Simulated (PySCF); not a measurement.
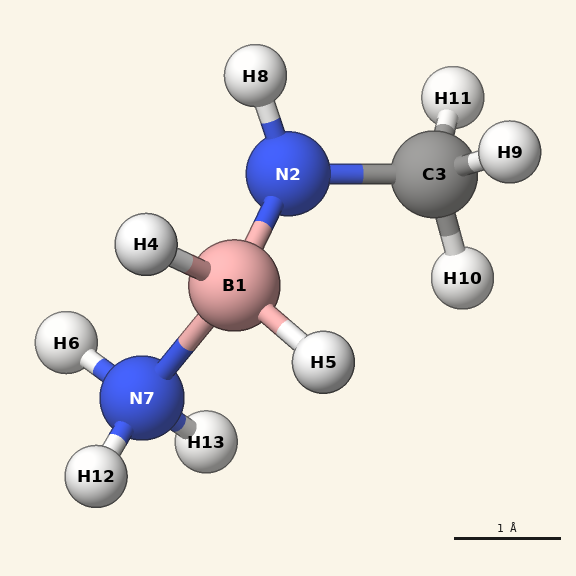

Orthographic view with a scale bar. The computed structure is the end point of a PBE0-D4/def2-TZVP optimisation. No frequency run is at hand to confirm it as a minimum.

Write Cartesian coordinates in Å in the frame of the picture: x to the right, y up, z towards the viewer, origin at the mean of the atomic positions.

```xyz
13
CH9BN2
B   -0.42  -0.15   0.81
N    0.09   0.91  -0.10
C    1.48   0.90  -0.52
H   -1.25   0.24   1.60
H    0.43  -0.88   1.31
H   -2.01  -0.69  -0.65
N   -1.29  -1.22  -0.16
H   -0.22   1.84   0.13
H    2.19   1.11   0.29
H    1.75  -0.08  -0.92
H    1.65   1.63  -1.32
H   -1.73  -1.96   0.38
H   -0.68  -1.63  -0.86
```

The PBE0-D4/def2-TZVP run behind this (13 atoms in its input) needed 8.2 min (wall time) on 4 threads of Arm Neoverse V2. The host was shared with other jobs, which can slow a run.
